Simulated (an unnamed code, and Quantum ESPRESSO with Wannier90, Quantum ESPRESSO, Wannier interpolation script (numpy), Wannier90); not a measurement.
**free-standing triangular Fe monolayer, spacing 2.394 A in the unnamed code and in Quantum ESPRESSO with Wannier90**

Aim: run one cell of free-standing triangular Fe monolayer, spacing 2.394 A through two programs and see how far the Hall conductivities agree.

Main program and level: unnamed code, and Quantum ESPRESSO with Wannier90; PBE, plane waves, spinors with spin–orbit coupling; Wannier interpolation.

**1. Starting point**

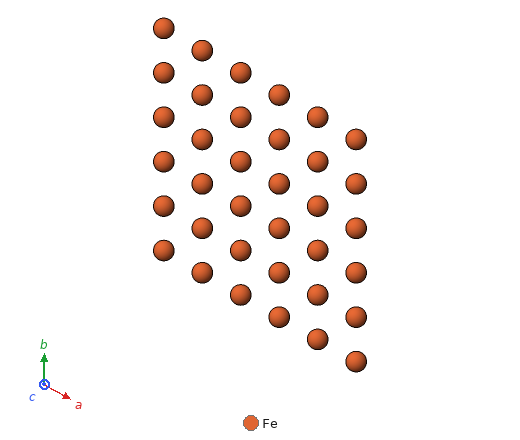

Start, viewed from above; iron orange. 5×5×1 cells are drawn. Some periodic images of atoms are drawn too.

The cell holds 1 atom: 1 Fe. Cell: a = 2.394 Å, b = 2.394 Å, c = 14.000 Å, α = 90.0°, β = 90.0°, γ = 120.0°. model lattice. Vacuum lies along c.

 

**2. SCF on spinors, the unnamed code**

Anomalous and spin Hall currents need spin–orbit coupling here, so the states are spinors from the start. The run fixes the density and the energy scale for the windows of the Wannier step. With the coupling on, the direction of the moments lowers the symmetry and decides which components may be finite. A path through the zone is solved too, as a test for the model.

Starting order: parallel moments, majority spin along (0.00, 0.00, 1.00).

input.yaml

```yaml
crystal:
  lattice:
    - [2.394, 0.0, 0.0]
    - [-1.197, 2.073265, 0.0]
    - [0.0, 0.0, 14.0]
  atoms:
    - { symbol: Fe, position: [0.0, 0.0, 0.5], spin: 2.8, spin_axis: [0.0, 0.0, 1.0] }
kpoints:
  mp_grid: { grid: [10, 10, 1] }
  band_path:
    path:
      - [0.0, 0.0, 0.0]
      - [0.4999999834, 2.21e-08, 0.0]
      - [0.3333333223, 0.3333333665, 0.0]
      - [0.0, 0.0, 0.0]
    npoints: 15
scf:
  occupations: { method: fermi_dirac, width: 0.05 }
  n_extra_bands: 12
  max_iter: 120
hamiltonian:
  xc: pbe
  pseudopotentials: { kind: nc_fr }
magnetization:
  noncollinear: true
  spin_orbit: true
basis:
  ecutwfc: 980.0
output:
  write_bands: true
  eigenvalues: true
checkpoint:
  write: ck
```

Started as:

```sh
dft run input.yaml --threads 2 --pin off --max-ram 6144MiB --backend cpu --events-out ev --progress --plain --runs-dir out
```

Numbers of over 12 decimals in the logs are rounded to 6 here.

Log:

```text
Warning: basis.ecutwfc = 980 eV is below the records' recommended 1224.512381 eV, and the density's cutoff is lower with it unless basis.ecutrho_ratio is high enough to keep the records' density cutoff: compare with a run at a higher cutoff
scf.n_extra_bands = 12 over 16 filled bands (N_el = 16.0): the run solves 28 bands
Engine: dft, aarch64-unknown-linux-gnu
Pseudopotentials: kind: nc_fr
[...]
k-point 0: bands = [... 12 lower, -2.9879, -1.8342, -1.7568, -1.3322, -0.8905, -0.7284, -0.6265, -0.6172, ... 8 higher]
  k-point 1: bands = [... 12 lower, -2.8391, -2.4368, -1.8354, -1.1673, -0.8788, -0.8137, -0.4446, -0.0458, ... 8 higher]
  k-point 2: bands = [... 12 lower, -3.2300, -2.2859, -1.9448, -1.3236, -1.2492, -0.6482, 0.1774, 1.0306, ... 8 higher]
  k-point 13: bands = [... 12 lower, -2.6411, -1.9584, -1.3835, -1.3650, -0.6430, 0.8237, 5.2136, 6.2807, ... 8 higher]
[key lines of the parts left out:]
SCF converged after 14 iterations
Magnetization: |M| = 2.6118 μB,  M = (-0.0000, +0.0000, +2.6118) μB
Free energy (F): -3408.532828 eV
Fermi energy:    -0.894539 eV
```

Elapsed: 34 s, on 2 threads of Arm Neoverse V1, shared host; peak memory 0.6 GiB; 67 s of CPU time.

Read from the output:

```
Fermi energy  : -0.8945 eV
magnetization : 2.612 μB
```

The run ends ferromagnetic, in the typed pattern.

The cutoff lies under the one recommended for these potentials, to save time; total energies need not be converged at it.

**3. Wannier functions**

The dense sums are done on a tight-binding model made from this coarse mesh. The frozen window covers the Fermi energy, where the model has to be best; the outer window reaches high to give the trial orbitals states to project on.

Trial orbitals: Fe 4s, Fe 4p and Fe 3d (18 spinor functions). The windows are counted from the Fermi energy of the run before: outer to 38.0 eV above it, frozen to 3.0 eV.

input.yaml, the sections that differ from step 2:

```yaml
kpoints:
  mp_grid: { grid: [10, 10, 1] }
checkpoint:
  read: ck
  post_process_only: true
output:
  wannier:
    kmesh: [7, 7, 1]
    projections:
      - { species: Fe, l: s, shell: 4 }
      - { species: Fe, l: p, shell: 4 }
      - { species: Fe, l: d, shell: 3 }
    seedname: w
    disentanglement: { window: [-7.21, 37.11], frozen_window: [-7.21, 2.11] }
# crystal, scf, hamiltonian, magnetization, basis: as in step 2
```

Log:

```text
[...]
Fe: the file doesn't list 4p, so it is added from the neutral free atom
[...]
Crystal: 1 atoms, lattice volume = 69.488 Å³
Basis set: ecut = 980 eV, 4775 PW (Γ)
Bands: 28, of which v1, the nominal top of the filled ones, is band 16 counted from 1 (15 counted from 0)
Symmetry: 12 space group operations + 12 with time reversal
[...]
k-points: 14 of 100 (time reversal used)
[...]
--- Band table (eV; the first three rows and the last of 14) ---
  k-point 0: bands = [... 12 lower, -2.9879, -1.8342, -1.7568, -1.3322, -0.8905, -0.7284, -0.6265, -0.6172, ... 8 higher]
  k-point 1: bands = [... 12 lower, -2.8391, -2.4368, -1.8354, -1.1673, -0.8788, -0.8137, -0.4446, -0.0458, ... 8 higher]
  k-point 2: bands = [... 12 lower, -3.2300, -2.2859, -1.9448, -1.3236, -1.2492, -0.6482, 0.1774, 1.0306, ... 8 higher]
  k-point 13: bands = [... 12 lower, -2.6411, -1.9584, -1.3835, -1.3650, -0.6430, 0.8237, 5.2136, 6.2807, ... 8 higher]
[key lines of the parts left out:]
Magnetization: |M| = 2.6118 μB,  M = (+0.0000, +0.0000, +2.6118) μB
Free energy (F): -3408.532828 eV
Fermi energy:    -0.894539 eV
```

Elapsed: 2.1 min, on 2 threads; peak memory 1.2 GiB; 4.1 min of CPU time.

The run wrote the overlaps, projections and energies for the next step.

**4. Berry-phase sums**

Now the model is summed over the zone. Several meshes show the convergence; the finer ones use the symmetry of the state to skip equivalent points.

A script picks the subspace from the projections, lowers the spread by a short descent, and takes spin and orbital operators from the orthonormalised projections. Pairs of states closer than 0.02 eV are damped in the spin and orbital sums (the key broadening serves the optics alone). Meshes are rounded to multiples of the Wannier mesh, and the results are averaged over the point group, which imposes its zeros and equalities. The tops of the windows are set anew from the energies on the Wannier mesh. The cell holds 14.0 Å along the normal, vacuum included. Logs give S/cm of that cell; tables and results give the sheet's conductance, and components with a current or field along the normal have no meaning. The axis is that of the majority spin, which the programs print as a positive magnetization.

berry.in

```
seed = w
model = projections
fermi_energy = -0.89454
temperature = 300
threads = 2
electrons = 8
moments = -0.000 0.000 2.530
meshes = 77 77 1  168 168 1  252 252 1
reduce_mesh = true
outer_window = -7.21 35.85
frozen_window = -7.21 2.11
subspace_iterations = 15
spread_steps = 150
start = atomic
broadening = 0.1
plane = -0.5 -0.5 -0.0  1 0 0  0 1 0
plane_points = 61
node_window = 0.2
node_mesh = 14
tight_binding_limit = true
bands_file = bands.tsv
path = 0 0 0  0.49999998 2.21e-08 0  0.33333332 0.33333337 0  0 0 0
check_window = 1.5
```

Started as:

```sh
python berry.py berry.in
```

Log:

```text
Wannier interpolation of Berry-phase quantities

 bands 94, functions 18, k-points 49 (7 7 1), neighbours 8
 states in the outer window: 60 to 85; frozen: 10 to 14
 subspace: Omega_I = 13.0441 A^2 after 15 iterations; least singular value of the projections 1.29e-11; spread descent 150 steps; share on the trial orbitals 0.9508
 total spread 21.1695 A^2
   n      centre (A)                     spread (A^2)
   1    0.0000    0.0000    7.0000     1.6952
   2    0.4825   -0.5885    7.0000     1.9003
   3    0.0000    0.0000    7.0000     2.1340
   4    0.0000    0.0000    7.0000     2.2749
   5    0.0000    0.0000    7.0000     2.1164
   6   -0.8407    0.0027    7.0000     1.8585
[...]
sums are averaged over 24 operations of the point group (12 with time reversal)
 Fermi level of the model for 8 electrons at 300 K: -0.8649 eV (+30 meV from the typed one)

 bands on the path within 1.5 eV of the Fermi level: miss against the run's own, r.m.s. 43.8 meV, largest 217 meV (455 levels)
 model ready after 5 s

 anomalous Hall conductivity at the Fermi level (S/cm)
   mesh            T = 0: yz          zx          xy    |  T: yz          zx          xy       seconds   points summed
   77   77    1          0.0         0.0      -208.3  |         0.0         0.0      -222.3       2.0      5929
  168  168    1          0.0         0.0      -156.6  |         0.0         0.0      -205.8       1.0      2989
  252  252    1          0.0         0.0      -169.7  |         0.0         0.0      -204.0       1.9      6223
 mesh 77 77 1: spin Hall z:xy x:yz y:zx      -7.7      -4.4       0.9; orbital     331.0    -267.1      20.1; Nernst   0.000   0.000  -0.233
 mesh 168 168 1: spin Hall z:xy x:yz y:zx       1.1      -4.5       1.9; orbital     395.3    -269.8      17.5; Nernst   0.000   0.000  -0.422
 mesh 252 252 1: spin Hall z:xy x:yz y:zx       0.8      -4.5       1.8; orbital     395.6    -269.5      17.3; Nernst   0.000   0.000  -0.440
 without the off-diagonal position elements, mesh 168 168 1, at T:         0.0         0.0      -210.0
 largest part removed by the averaging on the shifted mesh 77 77 1 (noise of model and mesh): ahc 0, shc 1, ohc 46

 at the Fermi level, T = 300 K: states below 8.000, density of states 1.431 /eV a cell
 anomalous Nernst conductivity yz zx xy (A/(m K)):     0.000     0.000    -0.440
 plasma energies xx yy zz (eV):    4.496    4.496    0.000
 spin moment of the model (muB):    0.000    0.000    2.677
 orbital moment about the atoms (muB):   0.0000   0.0000   0.0653
 spin Hall conductivity ((hbar/e) S/cm); rows current, columns field
   x         0.0        0.0        0.0
             0.0        0.0       -4.5
             0.0       -1.8        0.0
   y         0.0        0.0        4.5
             0.0        0.0        0.0
             1.8        0.0        0.0
   z         0.0        0.8        0.0
            -0.8        0.0        0.0
             0.0        0.0        0.0
 orbital (atom-centred) Hall conductivity ((hbar/e) S/cm); rows current, columns field
   x         0.0        0.0        0.0
             0.0        0.0     -269.5
             0.0      -17.3        0.0
   y         0.0        0.0      269.5
             0.0        0.0        0.0
            17.3        0.0        0.0
   z         0.0      395.6        0.0
          -395.6        0.0        0.0
             0.0        0.0        0.0
[...]
curvature map on 61 x 61 points: largest |Omega| x y z (A^2)        0.0        0.0      150.3

 touching points of neighbouring bands within 0.2 eV: 5 found (0 s; the search isn't exhaustive)
    k (fractional)              lower band  E-EF (eV)  Chern number
  -0.1302   0.0953   0.0000        9       0.025 line or unresolved
   0.3582  -0.0633   0.0000        8       0.002 line or unresolved
   0.0335  -0.0714   0.0000       10       0.200 line or unresolved
   0.0550   0.1077   0.0000        9      -0.115 line or unresolved
   0.0111  -0.1422   0.0000        9      -0.085 line or unresolved

 done after 12 s
```

The job ended after 13 s (2 threads; peak memory 0.31 GiB; 18 s of CPU time).

Counting electrons on the dense mesh moves the Fermi energy by +30 meV from the typed one; the mesh and smearing of the self-consistent run and the miss of the model all enter. All sums of the script use the moved value.

The model follows the run's bands within 1.5 eV of the Fermi energy to 44 meV r.m.s. and 217 meV at worst, inside the 50 and 400 meV that were set as limits.

On the meshes from coarse to fine the Hall conductance at 300 K reads -0.803, -0.744 and -0.737 e²/h. The last step changes it by under 1 %, so at the Fermi energy the sum has settled for this model.

On the meshes from coarse to fine the spin Hall component z:xy at 300 K reads -0.028, 0.004 and 0.003 (hbar/e) e²/h. The value is small, and the last step changes it by about 0.001.

T = 300 K, mesh [252, 252, 1]. Table of anomalous Hall conductivity, xy by shift of the Fermi energy, zero at the neutral filling:

```
shift of the Fermi energy (eV)  anomalous Hall conductivity, xy (e²/h)
                         -1.50                                  -0.334
                         -1.25                                   -1.81
                         -1.00                                  -0.881
                         -0.75                                   0.085
                         -0.50                                  -0.386
                         -0.25                                   -1.76
                          0.00                                  -0.737
                          0.25                                   0.152
                          0.50                                  -0.305
                          0.75                                  -0.172
                          1.00                                  -0.102
                          1.25                                  -0.494
                          1.50                                   -1.24
```

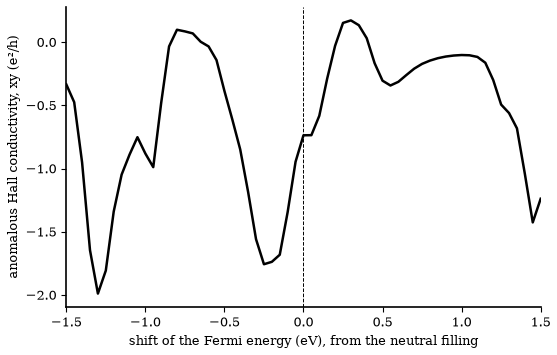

Anomalous Hall conductivity, xy against shift of the Fermi energy.

T = 300 K, mesh [252, 252, 1]. Table of spin Hall conductivity, z:xy by shift of the Fermi energy, zero at the neutral filling:

```
shift of the Fermi energy (eV)  spin Hall conductivity, z:xy ((hbar/e) e²/h)
                          -1.4                                        -0.344
                          -1.2                                        -0.404
                          -1.0                                         0.291
                          -0.8                                         0.366
                          -0.6                                         0.476
                          -0.4                                         0.259
                          -0.2                                          0.14
                           0.0                                       0.00300
                           0.2                                         0.164
                           0.4                                          0.21
                           0.6                                       -0.0430
                           0.8                                         0.008
                           1.0                                         0.013
                           1.2                                       -0.0170
                           1.4                                        -0.417
```

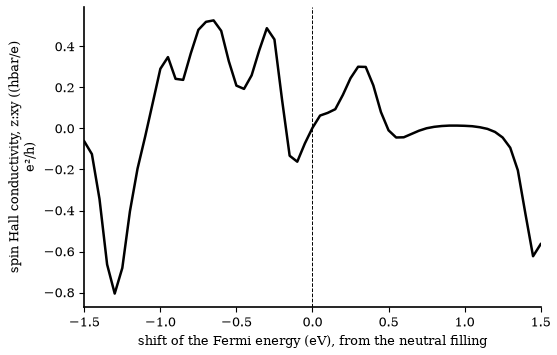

Spin Hall conductivity, z:xy against shift of the Fermi energy.

**5. The state with spin–orbit coupling, Quantum ESPRESSO**

The second program starts from the same cell and the same pattern of moments (typed as fractions of the valence charge, somewhat larger).

Starting order: parallel moments, majority spin along (0.00, 0.00, 1.00).

scf.in

```
&control
  calculation = 'scf', prefix = 'w', outdir = './tmp', pseudo_dir = './pseudo'
/
&system
  ibrav = 0, nat = 1, ntyp = 1
  ecutwfc = 77
  occupations = 'smearing', smearing = 'gauss', degauss = 0.009996
  nbnd = 29
  noncolin = .true., lspinorb = .true.
  starting_magnetization(1) = 0.262, angle1(1) = 0.0000, angle2(1) = 0.0000
/
&electrons
  conv_thr = 1e-09, mixing_beta = 0.7, mixing_mode = 'plain', electron_maxstep = 100
/
CELL_PARAMETERS angstrom
 2.39400000 0.00000000 0.00000000
 -1.19700000 2.07326500 0.00000000
 0.00000000 0.00000000 14.00000000
ATOMIC_SPECIES
 Fe 1.0 Fe.upf
ATOMIC_POSITIONS crystal
 Fe 0.00000000 0.00000000 0.50000000
K_POINTS automatic
 10 10 1 0 0 0
```

Started as:

```sh
OMP_NUM_THREADS=1 mpirun -n 2 pw.x -nk 2 -in scf.in > scf.out
```

Log:

```text
[excerpt: banner, timings and solver notes left out]
Program PWSCF v.7.5 starts
     bravais-lattice index     =            0
     lattice parameter (alat)  =       4.5240  a.u.
     unit-cell volume          =     468.9252 (a.u.)^3
     number of atoms/cell      =            1
     number of atomic types    =            1
     number of electrons       =        16.00
     number of Kohn-Sham states=           29
[...]
Called by *egterg:
     Called by h_psi:
     General routines
     Parallel routines
=------------------------------------------------------------------------------=
   JOB DONE.
=------------------------------------------------------------------------------=
=------------------------------------------------------------------------------=
   JOB DONE.
=------------------------------------------------------------------------------=
[key lines of the parts left out:]
total magnetization       =     0.00    -0.00     2.61 Bohr mag/cell
!    total energy              =    -250.53194173 Ry
the Fermi energy is    -0.9006 ev
convergence has been achieved in  12 iterations
```

Hardware: 2 MPI ranks.

Read from the output:

| Quantity | Value |
| --- | --- |
| Fermi energy | -0.9006 eV |
| magnetization | 0, 0, 2.61 μB |
| absolute magnetization | 2.71 μB |

The run ends ferromagnetic, in the typed pattern.

**6. States on the Wannier mesh**

This interface needs every point of a uniform mesh, without symmetry, and many empty states for the outer window.

nscf.in

```
&control
  calculation = 'nscf', prefix = 'w', outdir = './tmp', pseudo_dir = './pseudo', verbosity = 'low'
/
&system
  ibrav = 0, nat = 1, ntyp = 1
  ecutwfc = 77
  occupations = 'smearing', smearing = 'gauss', degauss = 0.009996
  nbnd = 89
  noncolin = .true., lspinorb = .true.
  starting_magnetization(1) = 0.262, angle1(1) = 0.0000, angle2(1) = 0.0000
  nosym = .true., noinv = .true.
/
&electrons
  conv_thr = 1e-09, mixing_beta = 0.7, mixing_mode = 'plain', electron_maxstep = 100, diago_full_acc = .true.
/
CELL_PARAMETERS angstrom
 2.39400000 0.00000000 0.00000000
 -1.19700000 2.07326500 0.00000000
 0.00000000 0.00000000 14.00000000
ATOMIC_SPECIES
 Fe 1.0 Fe.upf
ATOMIC_POSITIONS crystal
 Fe 0.00000000 0.00000000 0.50000000
K_POINTS crystal
49
 0.0000000000 0.0000000000 0.0000000000 0.02040816
 0.0000000000 0.1428571429 0.0000000000 0.02040816
 0.0000000000 0.2857142857 0.0000000000 0.02040816
 ... (the rest of the uniform mesh)
```

Started as:

```sh
OMP_NUM_THREADS=1 mpirun -n 2 pw.x -nk 2 -in nscf.in > nscf.out
```

Log:

```text
[excerpt: banner, timings and solver notes left out]
[banner, memory and clock lines left out]
     bravais-lattice index     =            0
     lattice parameter (alat)  =       4.5240  a.u.
     unit-cell volume          =     468.9252 (a.u.)^3
     number of atoms/cell      =            1
     number of atomic types    =            1
     number of electrons       =        16.00
     number of Kohn-Sham states=           89
     kinetic-energy cutoff     =      77.0000  Ry
     charge density cutoff     =     308.0000  Ry
[...]
26.6638  26.6752  27.0117  27.1272  29.3651  29.4694  29.6373  29.6879
    29.8148  29.9050  29.9285  29.9947  30.3165  30.3994  30.6586  30.9350
    31.0732  31.3544  33.7029  34.1424  34.4774  34.5369  34.6542  34.9769
    35.1663  35.2167  35.4818  35.7407  36.5982  36.9700  36.9875  37.1579
    39.6952
     the Fermi energy is    -0.9617 ev
     (compare with:    -0.9006 eV, computed in scf)
     XML data file, pseudopotentials, collected wavefunctions
```

**7. The interface to Wannier90**

Overlaps between neighbouring points give spreads and the position operator; the spin matrices serve the spin current.

pw2wan.in

```
&inputpp
  outdir = './tmp', prefix = 'w', seedname = 'w'
  write_mmn = .true., write_amn = .true., write_spn = .true., spn_formatted = .true.
/
```

Started as:

```sh
OMP_NUM_THREADS=1 mpirun -n 2 pw2wannier90.x -in pw2wan.in > pw2wannier90.out
```

Log:

```text
[excerpt: banner, timings and solver notes left out]
[banner, memory and clock lines left out]
     Reading nscf_save data
     ./tmp/w.save/
     IMPORTANT: XC functional enforced from input :
     Exchange-correlation= PBE
                           (   1   4   3   4   0   0   0)
     Any further DFT definition will be discarded
     Please, verify this is what you really want
     Reading collected, re-writing distributed wavefunctions
      Spin CASE ( non-collinear )
  Wannier mode is: standalone
  -----------------
  *** Reading nnkp
  -----------------
[...]
0.000000    0.000000    2.923977  1  1  1    1.000000
[... cut ...]
  *** Compute  A projections
  Number of local k points =       49
  AMN calculated
  ---------------
  *** Compute  M
  ---------------
  Number of local k points =       49
  MMN calculated
  ------------------
  *** Compute  Spin
  ------------------
  Number of local k points =       49
  SPIN calculated
  *** Orbital terms are not computed
  *** SHC terms are not computed
  ----------------
  *** Write bands
  ----------------
  *** Plot info is not printed
  *** Parity info is not printed
  ------------
  *** Stop pp
  ------------
     Internal routines:
     Internal routines:
```

[end of part 1 of 2]

[Logs and program files are shortened in this print: banners, set-up blocks, solver, clock and traceback lines can be left out without a mark of their own.]

[Logs are printed without paths, hosts, clocks, repeated set-up lines and the standing remarks that a program may print on its own settings, such as how far it seeks lower states.]

[Hosts, paths, dates, database ids (printed as entryN), source tags and the programs' standing remarks are cut or masked in the printed files.]

[Where a cell is said to come from a database of computed structures, the database is the Materials Project.]

[Lattice constants of own cells that a recipe calls measured were typed without a cited source.]
